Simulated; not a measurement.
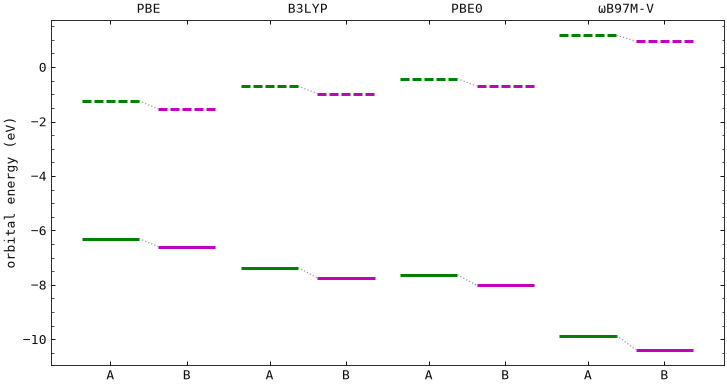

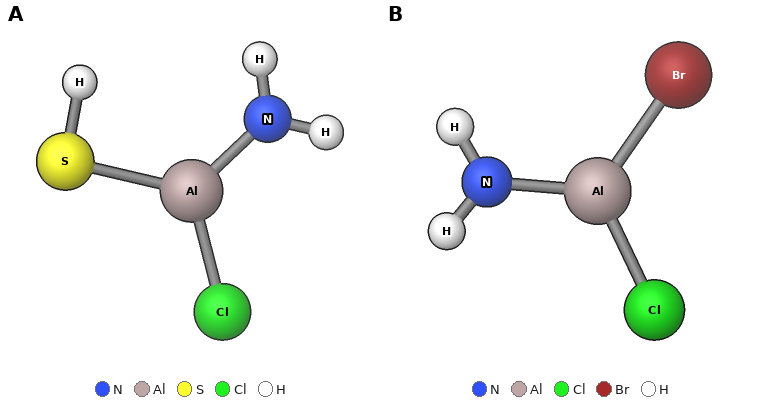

One change: A, AlNH₃SCl (SMILES [NH2][Al]([SH])[Cl]), becomes B, AlNH₂BrCl (SMILES [NH2][Al]([Cl])[Br]). SH on Al is replaced by Br. HOMO (solid) and LUMO (dashed) computed in def2-TZVPP at PBE0-D4/def2-TZVP geometries, both minima by their frequencies, gas phase. Empty levels above zero depend strongly on the basis.

Q: What does the change do to HOMO and LUMO?

A: PBE: the HOMO falls by 0.29 eV, the LUMO falls by 0.30 eV, and the separation goes from 5.06 to 5.06 eV. B3LYP: the HOMO falls by 0.38 eV, the LUMO falls by 0.27 eV, and the separation goes from 6.66 to 6.78 eV. PBE0: the HOMO falls by 0.38 eV, the LUMO falls by 0.28 eV, and the separation goes from 7.21 to 7.31 eV. ωB97M-V: the HOMO falls by 0.52 eV, the LUMO falls by 0.21 eV, and the separation goes from 11.03 to 11.34 eV.

Q: Do the functionals agree on the effect?

A: They agree on the direction for both levels; the HOMO shift lies between −0.52 and −0.29 eV and the LUMO shift between −0.30 and −0.21 eV, while the separations themselves differ by up to 6.3 eV between functionals.
